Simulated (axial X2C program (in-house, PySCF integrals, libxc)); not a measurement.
**Run report: HfBr⁻, relativistic diatomic calculation**

- system: HfBr⁻, single determinant with Ω = 1.
- method: HF, two-component X2C with atomic mean-field Coulomb and Gaunt terms, Hf dyall-acv3z, Br dyall-acv3z (cores contracted) (axial X2C program (in-house, PySCF integrals, libxc))

## Input file
```
{"zs": [72, 35], "q": -1, "bas": ["dyall-acv3z", "dyall-acv3z"], "levels": ["PBE0", "HF", "PBE50"], "cc": true, "r0": 2.66, "thr": -1.0, "nmax": 90, "npts": 10, "nst": 2, "ntry": 6}
```

The line is the task of a batch: nuclear charges, charge, bases, the levels to run, a first guess of the distance and further settings. This report covers HF with spin-orbit coupling. The log is that of the reference distance 2.595 Å.

Hardware: 1 thread of AMD EPYC (Zen 3), 24 GiB of memory available, shared host.

The run was one of a batch that the task file lists, launched with:
```bash
python <driver script> task.json out
```

## Log
```
two-component X2C + atomic mean field  HF
basis functions 312  fitting functions 1599  grid points 5803
iter        total energy     max residual
   1     -17675.064903094     1.00e+00
   2     -17675.121442124     3.25e-02
   3     -17675.124240444     1.86e-01
   4     -17675.129798995     2.89e-02
   5     -17675.130973627     1.00e-02
   6     -17675.132098731     2.91e-02
   7     -17675.132511920     1.58e-02
   8     -17675.133330687     1.77e-02
   9     -17675.133827476     2.57e-02
  10     -17675.134401273     1.61e-02
  11     -17675.134638089     2.58e-03
  12     -17675.134744962     5.59e-03
  13     -17675.134776063     3.67e-03
  14     -17675.134788035     5.94e-04
  15     -17675.134793054     1.15e-03
  16     -17675.134795785     1.02e-03
  17     -17675.134797695     2.74e-04
  18     -17675.134798798     3.02e-04
  19     -17675.134799243     3.07e-04
  20     -17675.134799371     1.09e-04
  21     -17675.134799405     2.77e-05
  22     -17675.134799414     3.93e-05
  23     -17675.134799415     1.23e-05
  24     -17675.134799415     1.38e-06
converged
one-electron -25352.07641312  Coulomb 7576.04331208  exact exchange -399.28098279  xc functional 0.00000000  nuclear repulsion 513.88307188  atomic mean-field constant -13.70378747
```

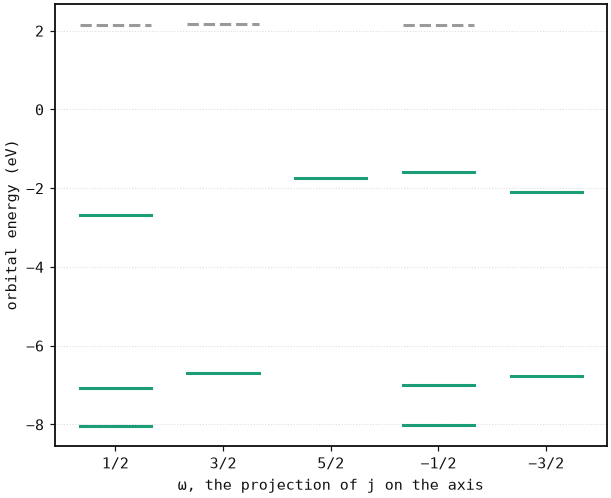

Figure 1. Orbital energies near the frontier at 2.60 Å, filled (solid) and empty (dashed). The highest filled spinor (−1/2; 46 % Hf s, 41 % Hf p) lies at −1.58 eV, the lowest empty one (−1/2; 99 % Hf p) at 2.15 eV.

## What the run reported

| quantity | value |
| --- | --- |
| outcome | not converged in a step after the SCF shown |
| wall time | 4.1 s |
| peak memory | 0.86 GiB |

## Diagnosis

The SCF whose log is shown converged, but a later step did not. The run therefore gave no full result. Hartree–Fock lacks correlation, so it usually binds too weakly.
